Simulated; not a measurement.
# Dielectric response of NaCl (110) films, part 5 of 5

How well do thin rocksalt NaCl (110) films screen a perpendicular field?

Plane-wave DFT, PBEsol, built-in PAW.

So far. Step 22 (Field on, atoms free, 24 atoms, units 12, field -0.05 …): The dipole is -0.129 e·Å, and the gap on the mesh 4.254 eV. Step 23 (Response with the atoms relaxed, 24 atoms, units 12): The induced dipole is that of a conductor 20.72 Å thick.

## (26) The same run with other settings

This step: plane-wave DFT, PBEsol, built-in PAW.

System of this step: NaCl (110), 5 units. The cell holds 10 atoms: 5 Na and 5 Cl. Its edges and angles: a = 3.988 Å, b = 5.640 Å, c = 25.976 Å, α = 90.0°, β = 90.0°, γ = 90.0°. It derives from NaCl (rocksalt NaCl). Vacuum lies along c.

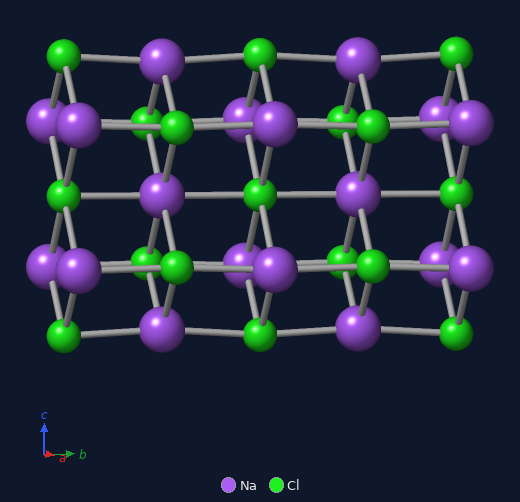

The cell of this step (sodium purple, chlorine green). 1×2×1 cells are drawn. Some periodic images of atoms are drawn too.

A run with a changed input: it repeats the earlier run at 0.05 V/Å, 5 units with scf.convergence.dr2_threshold from 1e-10 to 1e-05.

input.yaml

```yaml
crystal:
  lattice:
    - [3.98808225, 0.0, 0.0]
    - [0.0, 5.64, 0.0]
    - [0.0, 0.0, 25.9761644918]
  atoms:
    - { symbol: Na, position: [0.5, 0.5, 0.3547998676] }
    - { symbol: Cl, position: [0.5, 0.0, 0.3484793783] }
    - { symbol: Na, position: [0.0, 0.0, 0.4211658045] }
    - { symbol: Cl, position: [0.0, 0.5, 0.4242127587] }
    - { symbol: Na, position: [0.5, 0.5, 0.5000000007] }
    - { symbol: Cl, position: [0.5, 0.0, 0.4999999992] }
    - { symbol: Na, position: [0.0, 0.0, 0.5788341963] }
    - { symbol: Cl, position: [0.0, 0.5, 0.5757872402] }
    - { symbol: Na, position: [0.5, 0.5, 0.6452001334] }
    - { symbol: Cl, position: [0.5, 0.0, 0.6515206212] }
kpoints:
  mp_grid: { grid: [8, 6, 1] }
hamiltonian:
  xc: pbesol
scf:
  occupations: { method: fixed }
  convergence: { dr2_threshold: 1.0e-05 }
efield:
  axis: 3
  dipole_correction: true
  ramp_position: 0.97
  ramp_width: 0.06
  amplitude: 0.05
output:
  write_potential: true
  write_density: true
  volumetric_format: npy
```

Command:

```console
dft run input.yaml --threads 4 --pin off --max-ram 12288MiB --backend cpu --events-out ev --progress --plain --runs-dir out
```

Numbers of over 12 decimals in the logs are rounded to 6 here.

The program printed:

```text
[...]
Crystal: 10 atoms, lattice volume = 584.276 Å³
Basis set: ecut = 420 eV, 11485 PW (Γ)
Bands: 50, of which v1, the nominal top of the filled ones, is band 40 counted from 1 (39 counted from 0)
Symmetry: 4 space group operations
k-points: 20 of 48
[...]
SCF iter   1: F=—  HF=-12701.975893 eV  |F-HF|=—  |Δ(HF+E_count)|=         —  Δρ=1.72e-2  dr2=4.52e0  ethr=3.10e-3  p=0.063 e·Å  D=1.95e-2 V/Å  ΔV_dip=-0.51 eV  dr2_dipole=4.83e-4  V_vac-E_F(+/−)=9.78/9.10 eV  ⟨swp⟩=5.4  Hψ=4119  notcnv=0  defer=136
[...]
SCF iter   7: F=-12700.435022 eV  HF=-12700.435021 eV  |F-HF|=7.17e-7  |Δ(HF+E_count)|=   1.06e-5  Δρ=1.15e-5  dr2=5.05e-7  ethr=7.47e-9  p=0.040 e·Å  D=1.24e-2 V/Å  ΔV_dip=-0.32 eV  dr2_dipole=9.30e-10  V_vac-E_F(+/−)=6.55/5.68 eV  ⟨swp⟩=5.0  Hψ=3292  notcnv=0
SCF 1 converged in 7 iterations: F = -12700.435022 eV  dr2 = 5.05e-7
[...]
SCF converged after 7 iterations
[...]
Free energy (F): -12700.435022 eV
[...]
Internal energy: -12700.435022 eV  (E = F + TS)
E sigma→0 (E₀):  -12700.435022 eV
Fermi energy:    -3.146219 eV
Dipole field:    D = 0.012362 V/Å  (p = 0.039916 e·Å, saw-weighted, corrected)
Work function:   not extracted (applied field tilts the vacuum); planar V_es + V_field profile in the machine report
[...]
--- Band table (eV; the first three rows and the last of 20) ---
  k-point 0: bands = [... 36 lower, -3.7029, -3.5462, -3.2988, -3.1462, 1.0701, 1.4860, 2.5203, 2.9582, ... 6 higher]
  k-point 1: bands = [... 36 lower, -3.7236, -3.5448, -3.3066, -3.1535, 1.3255, 1.6714, 2.6182, 3.0597, ... 6 higher]
  k-point 2: bands = [... 36 lower, -3.7247, -3.5490, -3.3216, -3.1678, 1.9049, 2.1640, 2.9247, 3.3553, ... 6 higher]
  k-point 19: bands = [... 36 lower, -3.8704, -3.8573, -3.7294, -3.4755, 3.1277, 3.5529, 3.8365, 4.4135, ... 6 higher]
```

Wall time 19 s (4 threads of Arm Neoverse V1, shared host); peak memory 1.2 GiB; 76 s of CPU time.

| quantity | this run | earlier run | difference |
| --- | --- | --- | --- |
| dipole along the normal (e·Å) | 0.03992 | 0.03997 | -5.1e-5 |
| gap on the k-mesh (eV) | 4.216 | 4.216 | -1.4e-4 |

Nothing in the table moves by 0.01 in its unit (for the dipole 0.5 % and 5e-5 e·Å). The run took 7 SCF cycles against 10.

The change did no harm here.

## (27) A changed input

An input spoilt on purpose, to show how the run answers: it repeats the earlier run at 0.05 V/Å, 5 units with scf.occupations from method: fixed to method: fermi_dirac, width: 1.0, and scf.max_iter set to 50.

input.yaml: that of step 26 with these lines changed.

```diff
@@ -21,4 +21,5 @@
 scf:
-  occupations: { method: fixed }
-  convergence: { dr2_threshold: 1.0e-05 }
+  occupations: { method: fermi_dirac, width: 1.0 }
+  convergence: { dr2_threshold: 1.0e-10 }
+  max_iter: 50
 efield:
```

The program printed:

```text
band count auto-derived: 121 (N_el = 80.0; filled up to band 40; 50 by the electrons, moments and atoms)
[...]
Crystal: 10 atoms, lattice volume = 584.276 Å³
Basis set: ecut = 420 eV, 11485 PW (Γ)
Bands: 121, of which v1, the nominal top of the filled ones, is band 40 counted from 1 (39 counted from 0)
Symmetry: 4 space group operations
k-points: 20 of 48
[...]
SCF iter   1: F=—  HF=-12702.635298 eV  |F-HF|=—  |Δ(HF+E_count)|=         —  Δρ=1.55e-2  dr2=3.61e0  ethr=3.10e-3  p=0.063 e·Å  D=1.95e-2 V/Å  ΔV_dip=-0.51 eV  dr2_dipole=3.75e-5  V_vac-E_F(+/−)=6.04/5.36 eV  ⟨swp⟩=11.2  Hψ=15566  notcnv=0
[...]
SCF iter  11: F=-12701.513512 eV  HF=-12701.513512 eV  |F-HF|=5.44e-10  |Δ(HF+E_count)|=   1.28e-8  Δρ=9.25e-8  dr2=9.93e-11  ethr=1.00e-12  p=0.095 e·Å  D=2.95e-2 V/Å  ΔV_dip=-0.77 eV  dr2_dipole=1.52e-11  V_vac-E_F(+/−)=5.05/4.64 eV  ⟨swp⟩=11.8  Hψ=10625  notcnv=0
WARN: efield: at this solve's end the planar-averaged density reaches 1.80e-4 e/Å³ inside the ramp window [0.9315, 0.0685] (bound 1e-5 e/Å³); the window's nearer edge stands 7.27 Å from this solve's nearest atom along the axis. Its free energy, forces, stress, dipole, levels and responses can be off, and this figure does not tell by how much. The cell may have no vacuum along `efield.axis`. A short vacuum, a low `basis.ecutwfc` or `basis.ecutrho_ratio` and negative occupations (`scf.occupations.method`) can put density there. See the manual's quickstart, § The vacuum guard
SCF 1 converged in 11 iterations: F = -12701.513512 eV  dr2 = 9.93e-11
[...]
SCF converged after 11 iterations
Free energy (F): -12701.513512 eV
[...]
Internal energy: -12696.825320 eV  (E = F + TS)
E sigma→0 (E₀):  -12699.169416 eV
Entropy (-TS):   -4.688193 eV (-468.819 meV/atom)
Fermi energy:    -1.048549 eV
Dipole field:    D = 0.029508 V/Å  (p = 0.095280 e·Å, saw-weighted, corrected)
Work function:   not extracted (applied field tilts the vacuum); planar V_es + V_field profile in the machine report
[...]
Vacuum region:   at the solve's end the planar-averaged density reaches 1.80e-4 e/Å³ inside the ramp window [0.9315, 0.0685] (bound 1e-5 e/Å³)
[...]
--- Band table (eV; the first three rows and the last of 20) ---
  k-point 0: bands = [... 36 lower, -4.6887, -4.5330, -4.2211, -4.2149, 0.3317, 0.8132, 1.8006, 2.6302, ... 77 higher]
  k-point 1: bands = [... 36 lower, -4.6826, -4.5368, -4.2289, -4.2226, 0.6023, 0.9920, 1.8593, 2.6925, ... 77 higher]
  k-point 2: bands = [... 36 lower, -4.6528, -4.5477, -4.2440, -4.2378, 1.2460, 1.4583, 2.0733, 2.5369, ... 77 higher]
  k-point 19: bands = [... 36 lower, -4.8801, -4.8513, -4.6674, -4.4770, 2.3188, 2.7572, 2.9102, 3.9198, ... 77 higher]
```

Wall time 63 s (4 threads); peak memory 2.5 GiB; 4.1 min of CPU time.

```
                     quantity  this run  earlier run  difference
dipole along the normal (e·Å)   0.09528      0.03997       0.055
```

It moves by +0.0553 e·Å.

With this change the program also warns of density in the ramp of the sawtooth; these numbers are not the system's.

## (28) Summary of results

```
electronic ε from the thickness series : 2.55
static ε from the thickness series     : 5.64
local electronic ε, middle of 12 units : 2.56
```

**Reading.** The films give an electronic ε of 2.55 and a static ε of 5.64. The slope of the series and the field inside the thickest film give 2.55 and 2.56, in agreement. Ions raise ε from 2.55 to 5.64. The static value rests on two thicknesses alone. The in-plane lattice constants are held at typed bulk values. Semilocal functionals tend to overestimate the electronic ε a little.

[Logs are printed without paths, hosts, clocks, repeated set-up lines and the standing remarks that a program may print on its own settings, such as how far it seeks lower states.]

[Hosts, paths, dates, database ids (printed as entryN), source tags and the programs' standing remarks are cut or masked in the printed files.]

[Maps of the electrostatic potential energy from the program leave out the sawtooth potential of an applied field or a dipole correction, so their vacuum need not be flat; planar profiles and work functions include it.]
